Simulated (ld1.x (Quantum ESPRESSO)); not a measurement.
# A PAW potential for B, from input to tests

Do these settings give a usable potential? It is generated, then checked for transferability, scattering, ghosts and hardness.

Program: ld1.x (Quantum ESPRESSO) 7.5. Reference atom: PBE, scalar-relativistic, spherical and spin-unpolarised. All values are calculated.

### 1 Settings

Typed settings, in words:

| Item | Value |
| --- | --- |
| element | boron (B, Z = 5) |
| type | PAW |
| frozen core | [He] |
| valence charge | 3 |
| reference configuration | 2s2 2p1 |
| partial waves | 2s (bound): rcut 1.20, rcutus 1.60 bohr; 2s channel at -0.25 Ry: rcut 1.20, rcutus 1.60 bohr; 2p (bound): rcut 4.15, rcutus 4.50 bohr; 2p channel at 0.95 Ry: rcut 4.15, rcutus 4.50 bohr; 3d channel at 0.25 Ry: rcut 2.50, rcutus 3.20 bohr; 3d channel at 2.5 Ry: rcut 2.50, rcutus 3.20 bohr |
| local potential | all-electron potential smoothed inside 1.35 bohr (lloc = -1) |
| core correction | a·sin(br)/r model core, default radius (core density twice the valence density) |
| augmentation charge | BESSEL, radius 1.30 bohr |

### 2 Generating the potential

Contents of B.in:

```
 &input
   title='B', zed=5., rel=1, dft='PBE', iswitch=3,
   config='[He] 2s2 2p1 3d-2',
   nld=3, rlderiv=4.90, eminld=-3.0, emaxld=5.0, deld=0.02
 /
 &inputp
   pseudotype=3, lpaw=.true., tm=.true., lloc=-1, rcloc=1.35,
   nlcc=.true.,
   which_augfun='BESSEL', rmatch_augfun=1.30,
   file_pseudopw='B.UPF', file_wfcaegen='ae.wfc', file_wfcncgen='nc.wfc', file_beta='beta', file_chi='chi', file_wfcusgen='us.wfc'
 /
6
2S  1  0   2.00   0.00  1.20  1.60  0.0
2S  1  0   0.00  -0.25  1.20  1.60  0.0
2P  2  1   1.00   0.00  4.15  4.50  0.0
2P  2  1   0.00   0.95  4.15  4.50  0.0
3D  3  2  -2.00   0.25  2.50  3.20  0.0
3D  3  2  -2.00   2.50  2.50  3.20  0.0
 &test
   configts(1)='2s2 2p1'
 /
```

Command:

```sh
$ ld1.x < B.in > B.out
```

What the program wrote to B.out (without the banner and most projector matrices):

```text
     Program LD1 v.7.5
     --------------------------- All-electron run ----------------------------

     B
     scalar relativistic calculation

     atomic number is  5.00
     dft =PBE   lsd =0 sic =0 latt =0  beta=0.20 tr2=1.0E-14
     Exchange-correlation= PBE
                           (   1   4   3   4   0   0   0)
     mesh =1059 r(mesh) = 101.04461 a.u. xmin = -7.00 dx = 0.01250
     1 Ry =  13.60569312 eV, c = 137.03599908

     n l     nl                  e(Ry)          e(Ha)          e(eV)
     1 0     1S 1( 2.00)       -13.2731        -6.6366      -180.5900
     2 0     2S 1( 2.00)        -0.6941        -0.3470        -9.4431
     2 1     2P 1( 1.00)        -0.2651        -0.1326        -3.6070

     final scf error:  7.5E-15 reached in  32 iterations

     Etot =     -49.206684 Ry,     -24.603342 Ha,    -669.491037 eV

     Ekin =      49.037301 Ry,      24.518651 Ha,     667.186471 eV
     Encl =    -113.771076 Ry,     -56.885538 Ha,   -1547.934352 eV
     Eh   =      23.125741 Ry,      11.562870 Ha,     314.641731 eV
     Exc  =      -7.598649 Ry,      -3.799325 Ha,    -103.384887 eV

     normalization and overlap integrals

     s(1S/1S) =  1.000000  <r> =   0.3294  <r2> =    0.1474  r(max) =   0.2103
     s(2S/2S) =  1.000000  <r> =   1.9516  <r2> =    4.5978  r(max) =   1.5152
     s(2P/2P) =  1.000000  <r> =   2.3015  <r2> =    6.8902  r(max) =   1.5731

     ------------------------ End of All-electron run ------------------------

     --------------------- Generating PAW atomic setup --------------------

      Generating local potential from pseudized AE potential:
      Matching radius rcloc =   1.3500

      Local pseudo, rcloc= 1.337 Estimated cut-off energy=    13.19 Ry

      Computing core charge for nlcc:

       r > 0.69 : true rho core
       r < 0.69 : rho core = a sin(br)/r    a=   2.08  b=   3.83

      Integrated core pseudo-charge :   0.51
      Wfc-us  2S rcutus= 1.593  Estimated cut-off energy=    17.70 Ry
      Wfc-us  2S rcutus= 1.593  Estimated cut-off energy=    18.55 Ry
      Wfc-us  2P rcutus= 4.552  Estimated cut-off energy=     4.00 Ry
      Wfc-us  2P rcutus= 4.552  Estimated cut-off energy=     4.68 Ry
      Wfc-us  3D rcutus= 3.208  Estimated cut-off energy=    10.15 Ry
      Wfc-us  3D rcutus= 3.208  Estimated cut-off energy=    19.17 Ry

     Required augmentation: BESSEL   radius:    1.300000
     Suggested rho cutoff for augmentation:  58.37 Ry

     Estimated PAW energy =  -10.967327 Ryd

     The PAW screened D coefficients
     0.76809     0.64193     0.00000     0.00000     0.00000     0.00000
     0.64193     0.53675     0.00000     0.00000     0.00000     0.00000
     0.00000     0.00000    -0.23426     0.01507     0.00000     0.00000
     0.00000     0.00000     0.01507     0.14793     0.00000     0.00000
     0.00000     0.00000     0.00000     0.00000    -0.00096     0.00008
     0.00000     0.00000     0.00000     0.00000     0.00008    -0.06089

     The PAW descreened D coefficients (US)
     0.56471     0.45662     0.00000     0.00000     0.00000     0.00000
     0.45662     0.37307     0.00000     0.00000     0.00000     0.00000
     0.00000     0.00000     3.05334     1.36434     0.00000     0.00000
     0.00000     0.00000     1.36434     0.26312     0.00000     0.00000
     0.00000     0.00000     0.00000     0.00000     0.00409    -0.01746
     0.00000     0.00000     0.00000     0.00000    -0.01746    -0.14802

     ------------------- End of pseudopotential generation -------------------

     [... the all-electron block is printed once more ...]


     Computing logarithmic derivative in   4.87603
     Computing logarithmic derivative in   4.87603
     Computing the partial wave expansion
     R is outside the sphere for l=    0 j= 0.00
     R is outside the sphere for l=    0 j= 0.00
     R is outside the sphere for l=    1 j= 0.00
     R is outside the sphere for l=    1 j= 0.00
     R is outside the sphere for l=    2 j= 0.00
     R is outside the sphere for l=    2 j= 0.00

     ---------------------- Testing the pseudopotential ----------------------

     B
     scalar relativistic calculation

     atomic number is  5.00   valence charge is  3.00
     dft = SLA  PW   PBX  PBC   lsd =0 sic =0 latt =0  beta=0.20 tr2=1.0E-14
     mesh =1059 r(mesh) = 101.04461 xmin = -7.00 dx = 0.01250

     n l     nl             e AE (Ry)        e PS (Ry)    De AE-PS (Ry)
     1 0     2S   1( 2.00)       -0.69405       -0.69406        0.00000
     2 1     2P   1( 1.00)       -0.26511       -0.26511       -0.00000

     eps = 5.3E-16  iter =  4

     Etot =     -49.206684 Ry,     -24.603342 Ha,    -669.491037 eV
     Etotps =   -10.967333 Ry,      -5.483667 Ha,    -149.218172 eV

     Ekin =       5.649057 Ry,       2.824528 Ha,      76.859334 eV
     Encl =     -13.016686 Ry,      -6.508343 Ha,    -177.101040 eV
     Ehrt =       3.998945 Ry,       1.999472 Ha,      54.408415 eV
     Ecxc =      -7.598649 Ry,      -3.799324 Ha,    -103.384881 eV
     (Ecc =      -0.570837 Ry,      -0.285418 Ha,      -7.766632 eV)

     ---------------------- End of pseudopotential test ----------------------
```

Wall time 0.9 s (1 thread of Neoverse-V2, shared host). This counts the later configuration tests of the new file too.

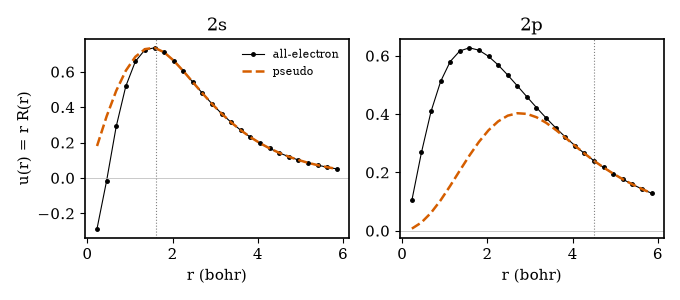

Bound waves of the atom and their pseudo partners (2s, 2p), with the matching radii dotted. The curves join 26 sampled radii.

### 3 Configuration tests

Contents of B.test.in:

```
 &input
   title='B', zed=5., rel=1, dft='PBE', iswitch=2,
   config='[He] 2s2 2p1 3d-2'
 /
 &test
   file_pseudo='B.UPF', nconf=8,
   configts(1)='2s2 2p1',
   configts(2)='2s2 2p0',
   configts(3)='2s1 2p0',
   configts(4)='2s2 2p0.5',
   configts(5)='2s1 2p2',
   configts(6)='2s1 2p1',
   configts(7)='2s0 2p3',
   configts(8)='2s2 2p1.3'
 /
```

Command:

```sh
$ ld1.x < B.test.in > B.test.out
```

B.test.out, the pseudopotential blocks, each with the warnings that came before it:

```text
     ---------------------- Testing the pseudopotential ----------------------

     B
     scalar relativistic calculation

     atomic number is  5.00   valence charge is  3.00
     dft =SLA  PW   PBX  PBC   lsd =0 sic =0 latt =0  beta=0.20 tr2=1.0E-14
     mesh =1059 r(mesh) = 101.04461 xmin = -7.00 dx = 0.01250

     n l     nl             e AE (Ry)        e PS (Ry)    De AE-PS (Ry)
     1 0     2S   1( 2.00)       -0.69405       -0.69406        0.00000
     2 1     2P   1( 1.00)       -0.26511       -0.26511       -0.00000

     eps = 5.7E-16  iter =  4

     Etot =     -49.206684 Ry,     -24.603342 Ha,    -669.491038 eV
     Etotps =   -10.967333 Ry,      -5.483667 Ha,    -149.218172 eV

     Ekin =       5.649057 Ry,       2.824528 Ha,      76.859334 eV
     Encl =     -13.016686 Ry,      -6.508343 Ha,    -177.101040 eV
     Ehrt =       3.998945 Ry,       1.999472 Ha,      54.408415 eV
     Ecxc =      -7.598649 Ry,      -3.799324 Ha,    -103.384881 eV
     (Ecc =      -0.570837 Ry,      -0.285418 Ha,      -7.766632 eV)

     ---------------------- End of pseudopotential test ----------------------

     Warning: n=2, l=1 expected 0 nodes, found 1
     ---------------------- Testing the pseudopotential ----------------------

     B
     [...]
     n l     nl             e AE (Ry)        e PS (Ry)    De AE-PS (Ry)
     1 0     2S   1( 2.00)       -1.43403       -1.44496        0.01093  !
     2 1     2P   1( 0.00)       -0.98227       -0.92937       -0.05290  !

     eps = 7.3E-15  iter = 18

     Etot =     -48.602552 Ry,     -24.301276 Ha,    -661.271411 eV
     Etotps =   -10.383773 Ry,      -5.191886 Ha,    -141.278426 eV
     dEtot_ae =       0.604131 Ry
     dEtot_ps =       0.583561 Ry,   Delta E=       0.020571 Ry

     [...]
     ---------------------- End of pseudopotential test ----------------------

     ---------------------- Testing the pseudopotential ----------------------

     B
     [...]
     n l     nl             e AE (Ry)        e PS (Ry)    De AE-PS (Ry)
     1 0     2S   1( 1.00)       -2.31339       -2.32550        0.01211  !
     2 1     2P   1( 0.00)       -1.87356       -0.66617       -1.20739  !

     eps = 7.1E-15  iter = 13

     Etot =     -46.734041 Ry,     -23.367020 Ha,    -635.849013 eV
     Etotps =    -8.503712 Ry,      -4.251856 Ha,    -115.698892 eV
     dEtot_ae =       2.472643 Ry
     dEtot_ps =       2.463622 Ry,   Delta E=       0.009022 Ry

     [...]
     ---------------------- End of pseudopotential test ----------------------

     ---------------------- Testing the pseudopotential ----------------------

     B
     [...]
     n l     nl             e AE (Ry)        e PS (Ry)    De AE-PS (Ry)
     1 0     2S   1( 2.00)       -1.03851       -1.04435        0.00583  !
     2 1     2P   1( 0.50)       -0.59442       -0.57817       -0.01625  !

     eps = 7.5E-15  iter = 27

     Etot =     -48.994466 Ry,     -24.497233 Ha,    -666.603665 eV
     Etotps =   -10.757990 Ry,      -5.378995 Ha,    -146.369907 eV
     dEtot_ae =       0.212218 Ry
     dEtot_ps =       0.209344 Ry,   Delta E=       0.002874 Ry

     [...]
     ---------------------- End of pseudopotential test ----------------------
```

4 tests gave no usable energy difference (2s1 2p2; 2s1 2p1; 2s0 2p3; 2s2 2p1.3); the test run stopped with "negative rho".

Energies count from the reference configuration 2s2 2p1; the error is all-electron less pseudo. A star marks tests that logged a warning.

```csv
valence configuration,charge,ΔE all-electron (eV),error AE − PS (meV)
2s2 2p0 *,+1,8.220,+280
2s1 2p0,+2,33.642,+123
2s2 2p0.5,+0.5,2.887,+39
```

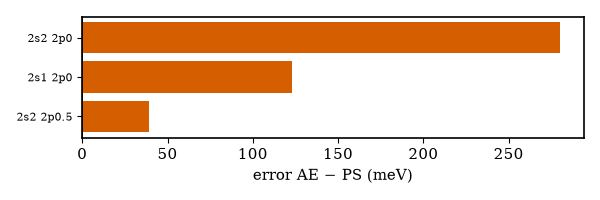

Error of the potential in each test configuration.

### 4 Scattering by logarithmic derivatives

Taken from the files of the generation run. The phase is arctan(r·u′/u) with u = r·R, unwrapped, with energies in Ry. A pole is an energy at which the radial function vanishes at the test radius. The pseudo phase is shifted by a multiple of π to meet the all-electron one at the reference energy. Levels narrower than the energy grid can be missing from the poles. Left out: d, where the overlap operator is not positive , so their phases aren't trusted. The last column is the largest difference on the grid between −1 and +1 Ry.

| channel | radius (bohr) | reference (Ry) | poles AE | poles PS | window around the reference with phases within 0.05 rad (Ry) | largest difference near zero (rad) |
| --- | --- | --- | --- | --- | --- | --- |
| s | 4.88 | -0.69 | -0.67, 0.91, 3.26 | -0.67, 0.90, 3.25 | below 4.6 | 0.000 |
| p | 4.88 | -0.27 | -0.22, 1.09, 3.23 | -0.22, 1.09, 3.35 | below 1.9 | 0.004 |

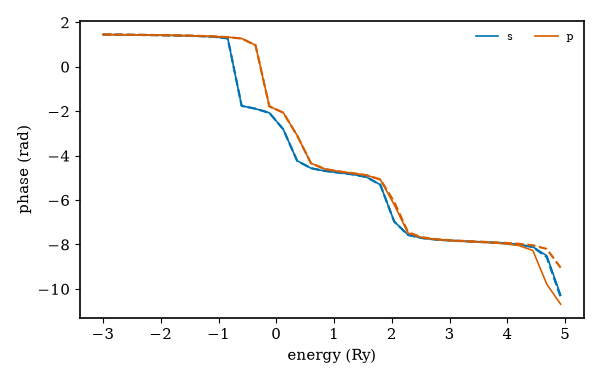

Phases by channel: all-electron solid, pseudo dashed.

### 5 Plane-wave convergence, by spherical Bessel functions

A separate test, outside the generator: the pseudo-atom's Hamiltonian at the reference potential is diagonalised in spherical Bessel functions j_l(qr) that vanish at 20 bohr, with q² up to the cutoff.

No cutoffs are read. The overlap operator is not positive in d (lowest eigenvalue -372.146), so the test is not defined there. The ghost test is not conclusive.

### 6 Summary of results

```
                                                quantity                                                                  value
                                                 cutoffs                                                         not determined
                                            bound ghosts                                                         not determined
                            largest test error (AE − PS)  +280 meV, for 2s2 2p0 (this test logged a warning) (4 tests unsolved)
largest phase difference near zero energy, channels read                                                              0.004 rad
         lowest eigenvalue of the overlap (Bessel basis)                                                           -372.146 (d)
```

In words: The overlap operator is not positive definite in d, so a plane-wave run would break down once the basis is large enough. By total energies transferability is poor: the largest error is 280 meV on 8.2 eV, for 2s2 2p0. The test run broke off, so later configurations gave nothing; the verdict rests on few tests. No cutoffs are read. Ghosts could not be judged. Near zero energy the phases of the channels with partial waves that could be evaluated agree within 0.004 rad. All of this concerns the isolated atom, not yet a solid.
